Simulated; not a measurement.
# CH2F2Si (charge +1, doublet): what the fields show

```xyz
6

C     0.2287    0.7876    0.4842
F     0.5806   -1.9328   -0.5480
F    -1.7907   -0.8424   -0.8778
Si   -0.3375   -0.6894   -0.3287
H    -0.4461    1.6428    0.6206
H     1.2586    0.8589    0.8577
```

Geometry: PBE0-D3(BJ)/def2-SVP.

Theory: isolated molecule in a Gaussian basis; Kohn-Sham density functional theory, functional PBE0.

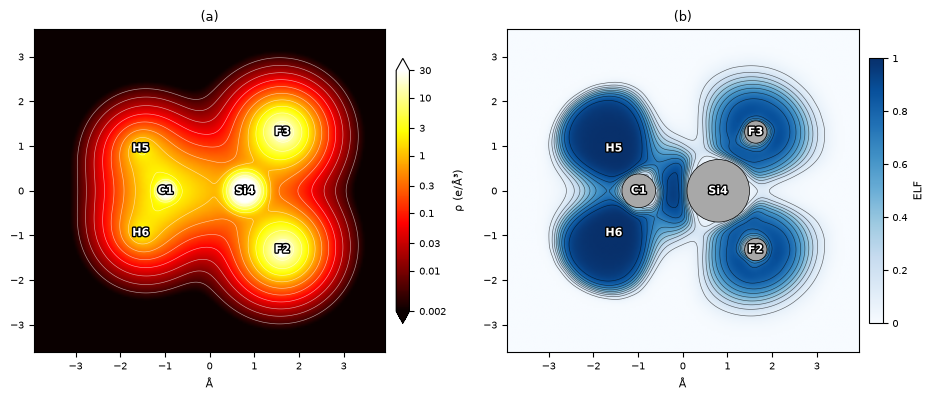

Figure 1. (a) total electron density; (b) ELF on the molecular plane. Grey discs cover the atomic cores in the ELF map.

### What does the map show?

The plane passes through C, F, Si and H nuclei.
Si–F (1.56 Å): ρ at the midpoint is about 1.3 e/Å³; the ELF peaks at about 0.80 in the valence shell of F, 0.6 Å from its nucleus, and is about 0.55 at the midpoint.
C–Si (1.78 Å): ρ at the midpoint is about 1.1 e/Å³; the ELF peaks at about 0.95 between the atoms (localised, covalent bonding).
C–H (1.10 Å): ρ at the midpoint is about 2.1 e/Å³; the ELF climbs to about 1 towards the hydrogen, as it does in any bond to H; a covalent bond by its length.
The ELF also peaks beside F2 and F3, away from the bonds: non-bonding electrons, paired or unpaired.

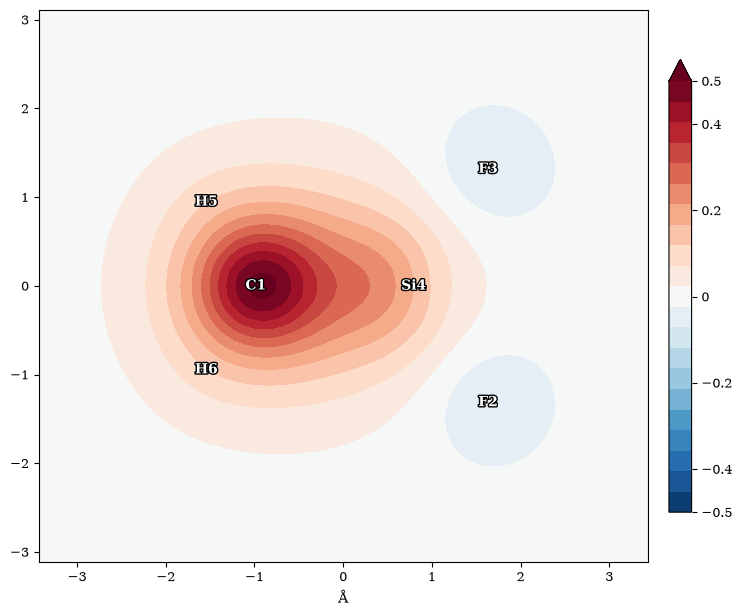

Figure 2. The HOMO (α) on a plane 0.8 Å above the molecular plane (values in Å⁻³ᐟ²; the overall sign is arbitrary).

### Describe this orbital and give its energy.

It lies mainly on C1 (about 65 %) and Si4 (about 25 %); it changes sign across the molecular plane (π type); π-bonding across C1–Si4. Its energy is −15.24 eV.

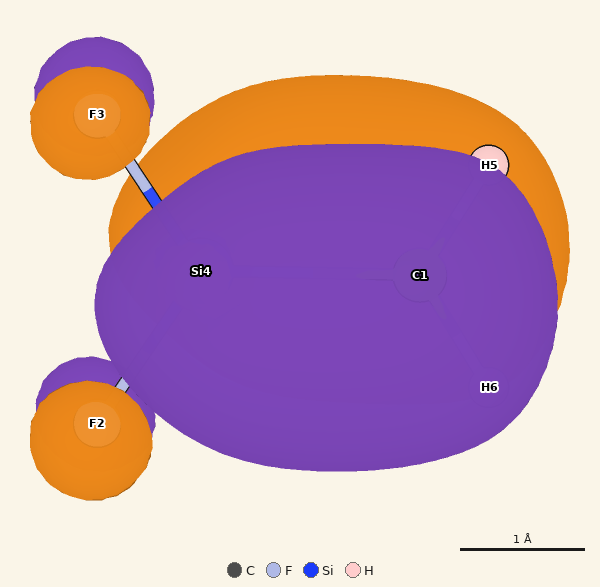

Figure 3. The LUMO (β) at ±0.08 Å⁻³ᐟ² (orange and purple are the two phases), seen at a tilt.

### Where does this orbital lie, and at what energy?

By Hirshfeld shares it lies mainly on C1 (about 50 %) and Si4 (about 35 %); it changes sign across the molecular plane (π type); π-bonding across C1–Si4. Its energy is −10.71 eV.

The run behind this (6 atoms in its input) needed 19 s of wall time on one thread of AMD EPYC (Zen 3). Launch command: `dft run input.yaml --threads 1 --pin off --max-ram 2610MiB --events-out events.jsonl --progress --plain --runs-dir runs`. The host was shared, so the time is rough. The program was a development build.
